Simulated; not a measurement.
## Run report: CH5FOSSi, molecular dynamics (part 3 of 3)

The same run, continued: CH5FOSSi; RKS CAM-B3LYP-D4/cc-pVDZ.

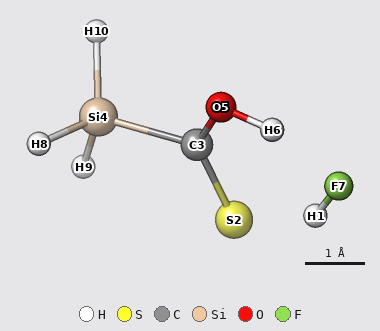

Fig. 1: The geometry at step 50 of the log (ball-and-stick view, seen at a tilt; atoms are numbered from 1 in the order of the input).

### Trajectory as extended XYZ, continued
```
10
Properties=species:S:1:pos:R:3:forces:R:3 step=39 time_fs=19.5 energy=-24593.61369 temperature=303.6
H     1.3475    1.4764   -1.4670   -0.5272   0.4028  -0.1083
S     1.6385   -0.0322   -0.5424    0.1277   0.1769  -0.3292
C     0.0251    0.0557   -0.1161   -0.3025   1.2720  -0.2503
Si   -0.4857   -1.2868    1.0719   -0.6135  -1.1187   0.4098
O    -0.8625    0.9945   -0.4030    0.7425  -0.6553  -0.0949
H    -0.4582    1.7281   -1.0408    0.0945  -1.0916   0.7328
F     0.6593    2.1887   -1.7464    0.6890   0.5701  -0.6011
H    -0.7588   -0.6421    2.3721   -0.0846   0.1449   0.2377
H     0.6583   -2.2671    1.2399   -0.5285   0.2791  -0.1761
H    -1.7690   -1.8993    0.5477    0.4026   0.0198   0.1796
10
Properties=species:S:1:pos:R:3:forces:R:3 step=40 time_fs=20.0 energy=-24593.58882 temperature=279.9
H     1.3647    1.4676   -1.4651   -0.8000   0.5988  -0.1617
S     1.6380   -0.0333   -0.5414    0.1585   0.2417  -0.3810
C     0.0251    0.0560   -0.1164   -0.4305   1.3426  -0.2546
Si   -0.4848   -1.2871    1.0709   -0.6048  -1.0366   0.5231
O    -0.8666    0.9938   -0.4017    0.8876  -0.6425  -0.1570
H    -0.4626    1.7316   -1.0424    0.1330  -1.1398   0.7539
F     0.6608    2.1909   -1.7483    0.8732   0.2872  -0.4589
H    -0.7486   -0.6433    2.3786   -0.0859   0.1186   0.1563
H     0.6664   -2.2568    1.2424   -0.5364   0.2345  -0.1962
H    -1.7718   -1.8929    0.5507    0.4054  -0.0045   0.1761
10
Properties=species:S:1:pos:R:3:forces:R:3 step=42 time_fs=21.0 energy=-24593.54527 temperature=238.1
H     1.3930    1.4546   -1.4627   -1.1708   0.8510  -0.2279
S     1.6369   -0.0354   -0.5394    0.1972   0.3562  -0.4652
C     0.0250    0.0575   -0.1171   -0.6173   1.3736  -0.2178
Si   -0.4832   -1.2881    1.0691   -0.5870  -0.7989   0.7601
O    -0.8744    0.9920   -0.3992    1.0905  -0.6718  -0.2081
H    -0.4703    1.7304   -1.0404    0.2035  -1.0877   0.6972
F     0.6644    2.1956   -1.7522    1.1071  -0.1195  -0.2428
H    -0.7290   -0.6451    2.3927   -0.0885   0.0572  -0.0232
H     0.6788   -2.2344    1.2459   -0.5001   0.1086  -0.2255
H    -1.7746   -1.8803    0.5579    0.3655  -0.0687   0.1531
10
Properties=species:S:1:pos:R:3:forces:R:3 step=43 time_fs=21.5 energy=-24593.53194 temperature=225.3
H     1.4031    1.4511   -1.4623   -1.2880   0.9339  -0.2526
S     1.6364   -0.0365   -0.5384    0.2025   0.4029  -0.4949
C     0.0248    0.0587   -0.1175   -0.6716   1.3306  -0.1762
Si   -0.4825   -1.2887    1.0683   -0.5764  -0.6507   0.8746
O    -0.8781    0.9910   -0.3980    1.1488  -0.7065  -0.2021
H    -0.4735    1.7259   -1.0368    0.2288  -0.9939   0.6261
F     0.6663    2.1979   -1.7542    1.1807  -0.2644  -0.1621
H    -0.7195   -0.6457    2.3998   -0.0913   0.0259  -0.1126
H     0.6832   -2.2228    1.2469   -0.4575   0.0299  -0.2346
H    -1.7746   -1.8742    0.5621    0.3240  -0.1077   0.1345
10
Properties=species:S:1:pos:R:3:forces:R:3 step=45 time_fs=22.5 energy=-24593.52622 temperature=219.7
H     1.4139    1.4508   -1.4634   -1.4166   1.0518  -0.3017
S     1.6354   -0.0385   -0.5366    0.1823   0.4730  -0.5272
C     0.0239    0.0618   -0.1185   -0.6986   1.1264  -0.0473
Si   -0.4813   -1.2901    1.0669   -0.5497  -0.3173   1.0751
O    -0.8849    0.9886   -0.3957    1.1768  -0.8103  -0.1304
H    -0.4781    1.7100   -1.0253    0.2612  -0.6801   0.4037
F     0.6707    2.2024   -1.7583    1.2734  -0.4682  -0.0442
H    -0.7012   -0.6469    2.4128   -0.1020  -0.0301  -0.2720
H     0.6887   -2.1995    1.2471   -0.3316  -0.1501  -0.2423
H    -1.7724   -1.8628    0.5714    0.2048  -0.1952   0.0864
10
Properties=species:S:1:pos:R:3:forces:R:3 step=46 time_fs=23.0 energy=-24593.53281 temperature=226.0
H     1.4142    1.4544   -1.4649   -1.4305   1.0893  -0.3266
S     1.6349   -0.0394   -0.5358    0.1572   0.4966  -0.5302
C     0.0232    0.0637   -0.1190   -0.6727   0.9682   0.0382
Si   -0.4807   -1.2908    1.0664   -0.5331  -0.1422   1.1549
O    -0.8880    0.9872   -0.3946    1.1456  -0.8778  -0.0658
H    -0.4796    1.6994   -1.0180    0.2731  -0.4653   0.2544
F     0.6731    2.2045   -1.7604    1.2924  -0.5282  -0.0063
H    -0.6923   -0.6475    2.4185   -0.1104  -0.0524  -0.3360
H     0.6902   -2.1883    1.2464   -0.2533  -0.2467  -0.2415
H    -1.7705   -1.8578    0.5764    0.1316  -0.2415   0.0589
10
Properties=species:S:1:pos:R:3:forces:R:3 step=47 time_fs=23.5 energy=-24593.54428 temperature=237.0
H     1.4112    1.4606   -1.4673   -1.4063   1.1061  -0.3486
S     1.6345   -0.0404   -0.5350    0.1234   0.5131  -0.5252
C     0.0225    0.0658   -0.1195   -0.6226   0.7763   0.1357
Si   -0.4802   -1.2915    1.0659   -0.5141   0.0311   1.2180
O    -0.8910    0.9857   -0.3935    1.0857  -0.9512   0.0143
H    -0.4803    1.6876   -1.0101    0.2850  -0.2200   0.0842
F     0.6757    2.2066   -1.7624    1.2854  -0.5542   0.0159
H    -0.6838   -0.6483    2.4234   -0.1207  -0.0698  -0.3867
H     0.6911   -2.1776    1.2451   -0.1693  -0.3439  -0.2381
H    -1.7683   -1.8534    0.5815    0.0534  -0.2877   0.0305
10
Properties=species:S:1:pos:R:3:forces:R:3 step=49 time_fs=24.5 energy=-24593.57642 temperature=267.8
H     1.3951    1.4809   -1.4746   -1.2023   1.0262  -0.3600
S     1.6336   -0.0421   -0.5335    0.0363   0.5286  -0.4960
C     0.0205    0.0704   -0.1203   -0.4599   0.3112   0.3571
Si   -0.4793   -1.2930    1.0653   -0.4684   0.3478   1.2889
O    -0.8965    0.9823   -0.3912    0.9000  -1.0782   0.1875
H    -0.4798    1.6632   -0.9941    0.3046   0.3088  -0.2811
F     0.6814    2.2106   -1.7665    1.1410  -0.4571  -0.0044
H    -0.6676   -0.6504    2.4302   -0.1460  -0.0881  -0.4427
H     0.6919   -2.1591    1.2407   -0.0022  -0.5262  -0.2262
H    -1.7637   -1.8466    0.5919   -0.1031  -0.3730  -0.0232
10
Properties=species:S:1:pos:R:3:forces:R:3 step=50 time_fs=25.0 energy=-24593.59362 temperature=284.2
H     1.3826    1.4948   -1.4795   -0.9894   0.8878  -0.3301
S     1.6332   -0.0429   -0.5328   -0.0132   0.5301  -0.4747
C     0.0194    0.0728   -0.1207   -0.3539   0.0509   0.4745
Si   -0.4789   -1.2936    1.0652   -0.4413   0.4786   1.2953
O    -0.8990    0.9803   -0.3901    0.7939  -1.1014   0.2527
H    -0.4784    1.6518   -0.9868    0.3013   0.5517  -0.4449
F     0.6844    2.2125   -1.7686    0.9648  -0.2966  -0.0612
H    -0.6600   -0.6517    2.4321   -0.1604  -0.0886  -0.4467
H     0.6922   -2.1516    1.2377    0.0712  -0.6042  -0.2191
H    -1.7617   -1.8446    0.5970   -0.1731  -0.4084  -0.0458
10
Properties=species:S:1:pos:R:3:forces:R:3 step=52 time_fs=26.0 energy=-24593.61400 temperature=303.2
H     1.3513    1.5284   -1.4915   -0.2313   0.2713  -0.1318
S     1.6323   -0.0443   -0.5316   -0.1134   0.5305  -0.4285
C     0.0170    0.0777   -0.1210   -0.1137  -0.4837   0.7025
Si   -0.4782   -1.2949    1.0653   -0.3781   0.6564   1.2513
O    -0.9037    0.9759   -0.3876    0.6263  -0.9799   0.2564
H    -0.4736    1.6334   -0.9759    0.2222   0.8768  -0.6401
F     0.6909    2.2162   -1.7727    0.2810   0.3742  -0.3199
H    -0.6460   -0.6551    2.4326   -0.1902  -0.0727  -0.4072
H     0.6935   -2.1411    1.2302    0.1735  -0.7166  -0.2060
H    -1.7590   -1.8434    0.6069   -0.2764  -0.4563  -0.0767
10
Properties=species:S:1:pos:R:3:forces:R:3 step=53 time_fs=26.5 energy=-24593.60645 temperature=295.5
H     1.3343    1.5467   -1.4982    0.3437  -0.2533   0.0608
S     1.6318   -0.0450   -0.5310   -0.1605   0.5342  -0.4082
C     0.0157    0.0800   -0.1210    0.0103  -0.7397   0.8047
Si   -0.4779   -1.2954    1.0655   -0.3427   0.6942   1.2028
O    -0.9059    0.9735   -0.3864    0.5905  -0.8153   0.1728
H    -0.4703    1.6272   -0.9726    0.1322   0.9257  -0.6449
F     0.6942    2.2181   -1.7748   -0.2609   0.9224  -0.5387
H    -0.6397   -0.6570    2.4314   -0.2046  -0.0569  -0.3652
H     0.6947   -2.1383    1.2256    0.1949  -0.7456  -0.2008
H    -1.7586   -1.8444    0.6116   -0.3030  -0.4657  -0.0834
10
Properties=species:S:1:pos:R:3:forces:R:3 step=54 time_fs=27.0 energy=-24593.58128 temperature=271.2
H     1.3181    1.5643   -1.5047    1.0251  -0.9079   0.3134
S     1.6313   -0.0456   -0.5304   -0.2033   0.5432  -0.3923
C     0.0145    0.0821   -0.1208    0.1292  -0.9759   0.8937
Si   -0.4777   -1.2959    1.0658   -0.3057   0.6942   1.1389
O    -0.9080    0.9709   -0.3851    0.5944  -0.5865   0.0331
H    -0.4667    1.6233   -0.9709    0.0096   0.8954  -0.5862
F     0.6975    2.2202   -1.7770   -0.9149   1.5924  -0.8101
H    -0.6338   -0.6591    2.4293   -0.2181  -0.0363  -0.3100
H     0.6963   -2.1374    1.2206    0.1937  -0.7544  -0.1968
H    -1.7589   -1.8466    0.6161   -0.3100  -0.4642  -0.0838
10
Properties=species:S:1:pos:R:3:forces:R:3 step=56 time_fs=28.0 energy=-24593.50302 temperature=197.6
H     1.2947    1.5913   -1.5147    2.3002  -2.1975   0.8349
S     1.6304   -0.0468   -0.5294   -0.2704   0.5792  -0.3774
C     0.0121    0.0858   -0.1199    0.3285  -1.3591   1.0213
Si   -0.4772   -1.2967    1.0666   -0.2324   0.5805   0.9742
O    -0.9120    0.9656   -0.3825    0.7017  -0.0158  -0.3540
H    -0.4598    1.6215   -0.9714   -0.2841   0.6567  -0.3366
F     0.7036    2.2249   -1.7817   -2.1640   2.8777  -1.3356
H    -0.6237   -0.6634    2.4230   -0.2398   0.0161  -0.1680
H     0.7010   -2.1409    1.2092    0.1246  -0.7107  -0.1917
H    -1.7618   -1.8542    0.6245   -0.2642  -0.4271  -0.0671
10
Properties=species:S:1:pos:R:3:forces:R:3 step=57 time_fs=28.5 energy=-24593.48503 temperature=181.1
H     1.2906    1.5977   -1.5171    2.5790  -2.4957   0.9613
S     1.6298   -0.0473   -0.5290   -0.2925   0.6049  -0.3784
C     0.0109    0.0872   -0.1192    0.3997  -1.4957   1.0563
Si   -0.4770   -1.2970    1.0672   -0.1991   0.4715   0.8793
O    -0.9138    0.9629   -0.3812    0.7831   0.2747  -0.5593
H    -0.4572    1.6231   -0.9731   -0.4207   0.4934  -0.1877
F     0.7062    2.2278   -1.7843   -2.4494   3.1540  -1.4441
H    -0.6195   -0.6656    2.4192   -0.2473   0.0462  -0.0863
H     0.7038   -2.1452    1.2028    0.0612  -0.6609  -0.1895
H    -1.7642   -1.8596    0.6284   -0.2141  -0.3924  -0.0517
10
Properties=species:S:1:pos:R:3:forces:R:3 step=59 time_fs=29.5 energy=-24593.54469 temperature=237.1
H     1.3006    1.5927   -1.5149    2.0117  -1.9347   0.7363
S     1.6287   -0.0482   -0.5281   -0.3123   0.6686  -0.3954
C     0.0090    0.0892   -0.1170    0.4750  -1.6490   1.0669
Si   -0.4767   -1.2975    1.0686   -0.1463   0.1740   0.6819
O    -0.9171    0.9576   -0.3791    0.9438   0.7586  -0.9027
H    -0.4552    1.6296   -0.9773   -0.5996   0.1813   0.0655
F     0.7107    2.2347   -1.7901   -1.9412   2.5085  -1.1409
H    -0.6129   -0.6694    2.4112   -0.2538   0.1075   0.0835
H     0.7097   -2.1585    1.1887   -0.1028  -0.5180  -0.1825
H    -1.7704   -1.8730    0.6360   -0.0745  -0.2968  -0.0126
10
Properties=species:S:1:pos:R:3:forces:R:3 step=60 time_fs=30.0 energy=-24593.59598 temperature=285.5
H     1.3134    1.5827   -1.5110    1.3531  -1.2690   0.4630
S     1.6281   -0.0485   -0.5277   -0.3123   0.7070  -0.4111
C     0.0081    0.0897   -0.1156    0.4819  -1.6680   1.0434
Si   -0.4766   -1.2977    1.0694   -0.1291  -0.0009   0.5872
O    -0.9185    0.9552   -0.3782    1.0074   0.9294  -1.0208
H    -0.4563    1.6336   -0.9794   -0.6287   0.0563   0.1502
F     0.7125    2.2387   -1.7932   -1.3329   1.7807  -0.8085
H    -0.6105   -0.6710    2.4073   -0.2526   0.1358   0.1644
H     0.7124   -2.1670    1.1809   -0.1936  -0.4318  -0.1763
H    -1.7739   -1.8809    0.6397    0.0068  -0.2395   0.0085
```

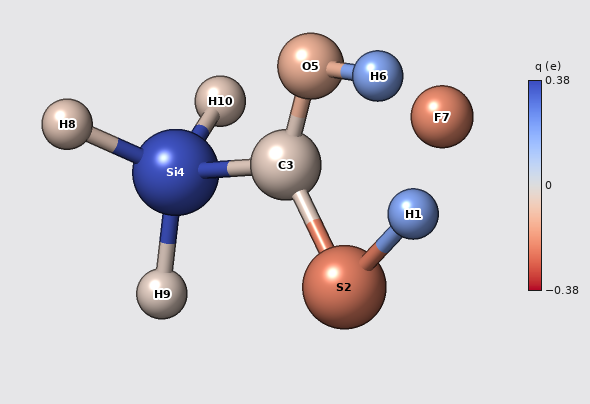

Fig. 2: Mulliken charges, as the colour of each atom (ball-and-stick view, seen at a tilt; atoms are numbered from 1 in the order of the input). By element: H −0.06 to +0.20, S −0.23, C −0.04, Si +0.36, O −0.12 and F −0.20 e.

This output came from the following input.

### Input file
```yaml
crystal:
  periodic: [false, false, false]
  atoms:
    - {symbol: H, position_ang: [1.395163, 1.289781, -1.384673]}
    - {symbol: S, position_ang: [1.675284, 0.012565, -0.597658]}
    - {symbol: C, position_ang: [0.067125, 0.044377, -0.060965]}
    - {symbol: Si, position_ang: [-0.572366, -1.317996, 1.119191]}
    - {symbol: O, position_ang: [-0.756515, 0.942737, -0.399357]}
    - {symbol: H, position_ang: [-0.219156, 1.692942, -1.106368]}
    - {symbol: F, position_ang: [0.612006, 2.226209, -1.763709]}
    - {symbol: H, position_ang: [-0.974011, -0.646646, 2.377934]}
    - {symbol: H, position_ang: [0.515209, -2.294476, 1.349753]}
    - {symbol: H, position_ang: [-1.742838, -1.949594, 0.465954]}
basis:
  gaussian: {orbitals: cc-pVDZ}
hamiltonian: {xc: {name: CAM-B3LYP}, dispersion: d4}
md: {n_steps: 60, timestep: 0.5, temperature: 300, ensemble: nve, seed: 641, initial_velocities: maxwell_boltzmann}
```

Launched with:
```bash
dft run in.yaml --threads 4 --pin off --events-out ev --progress --plain --max-ram 9574MiB
```

### Key numbers

- outcome: finished
- mean temperature over the second half: 262 K
- trajectory: 60 steps, 30 fs
- ensemble: nve
- temperature in the input: 300 K
- time step: 0.5 fs
- potential energy (last step): −24593.5961 eV
- mean-field energy (last step): −24593.4026 eV
- dispersion energy (last step): −0.1935 eV
- SCF solution under orbital rotations (last step): stable
- largest force (length of the vector) (last step): 2.367 eV/Å
- dipole moment (last step): 1.29 D
- hardware: 4 threads of Arm Neoverse V1, 23 GiB of memory available, shared host
- wall time: 1.9 min (CPU time 7 min)
- peak memory: 0.49 GiB

### Remarks

So short a trajectory is not equilibrated.
